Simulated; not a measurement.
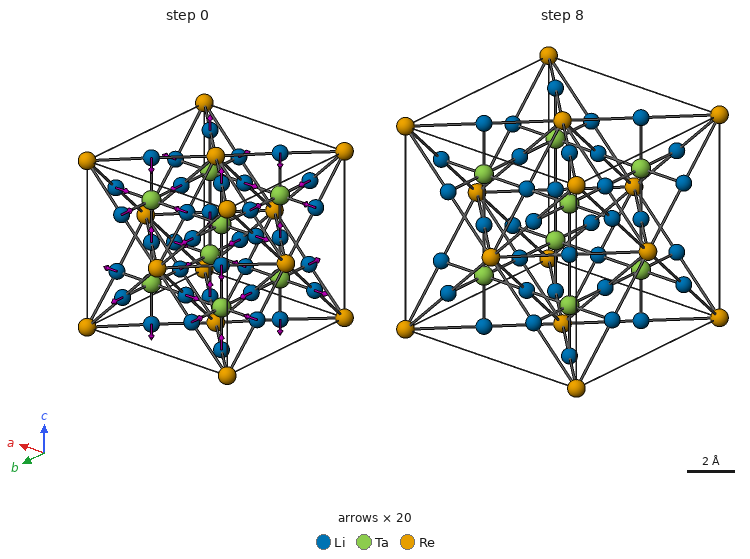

The structure of a crystal of Li6Ta2Re (a generated structure, set up in F-43m) (coarse preliminary run) before (left) and after (right) a relaxation, at one scale. The purple arrows give the displacements (the part carried along by the change of the cell is left out), 20 times their true length.

Style: ball-and-stick. Shown: the larger cell on standard axes (4 times the calculation's cell), from a free direction.

Level of theory: DFT PBE, scalar-relativistic, plane waves, PAW.

Input file:
```yaml
crystal:
  lattice:
    - [0.0, 3.93397981, 3.93397981]
    - [3.93397981, 0.0, 3.93397981]
    - [3.93397981, 3.93397981, 0.0]
  atoms:
    - { symbol: Li, position: [0.00411178, 0.49588822, 0.49588822] }
    - { symbol: Li, position: [0.49588822, 0.00411178, 0.00411178] }
    - { symbol: Li, position: [0.49588822, 0.00411178, 0.49588822] }
    - { symbol: Li, position: [0.00411178, 0.49588822, 0.00411178] }
    - { symbol: Li, position: [0.49588822, 0.49588822, 0.00411178] }
    - { symbol: Li, position: [0.00411178, 0.00411178, 0.49588822] }
    - { symbol: Ta, position: [0.75, 0.75, 0.75] }
    - { symbol: Ta, position: [0.25, 0.25, 0.25] }
    - { symbol: Re, position: [0.0, 0.0, 0.0] }
basis:
  ecutwfc: 420
kpoints:
  mp_grid: { grid: [4, 4, 4] }
hamiltonian:
  xc: pbe
scf:
  occupations: { method: gaussian, width: 0.1 }
  lower_state_search: "off"
output:
  forces: true
  stress: true
  eigenvalues: true
relax:
  adjacent_minimum: "off"
  f_tol: 0.04
  max_steps: 70
  cell: { stress_tol: 0.4 }
```

Launched with:
```bash
dft run input.yaml --threads 1 --pin off --max-ram 2560MiB --backend cpu --events-out ev --progress --plain --runs-dir out
```

Question: Describe what moved and what it gained.

Answer: Over 6 accepted moves (8 points after the start) the energy falls by 5.894 eV per cell of the calculation. Largest force component: 0.77 eV/Å at the start, 0.0012 eV/Å at the end. Pressure: 30.93 GPa at the start and 0.03 GPa at the end. The SCF was repeated twice at an unchanged geometry on a basis and grid sized afresh for the cell, which shifted the energy by 0.197 eV per cell of the calculation at most. The largest moves relative to the cell, 0.039 Å, are those of Li1, Li2, Li3, Li4, Li5 and Li6. Li5 goes along +c. Ta and Re stay in place. The drawn cell changes as follows: a = b = c 7.868 → 9.598 Å (+22.0 %); the volume changes by +81.5 %. Near-neighbour distances that change, for instance: Li1–Re9 2.782 → 3.393 Å, Li1–Ta8 1.935 → 2.399 Å, Li1–Ta7 1.999 → 2.400 Å. The space group (tolerance 0.01 Å) goes from F-43m (No. 216) to Fm-3m (No. 225). Cost: 25 s on 1 thread of Intel(R) Xeon(R) 6985P-C CPU @ 2.30GHz (Granite Rapids) (shared host), peak memory 0.5 GiB.
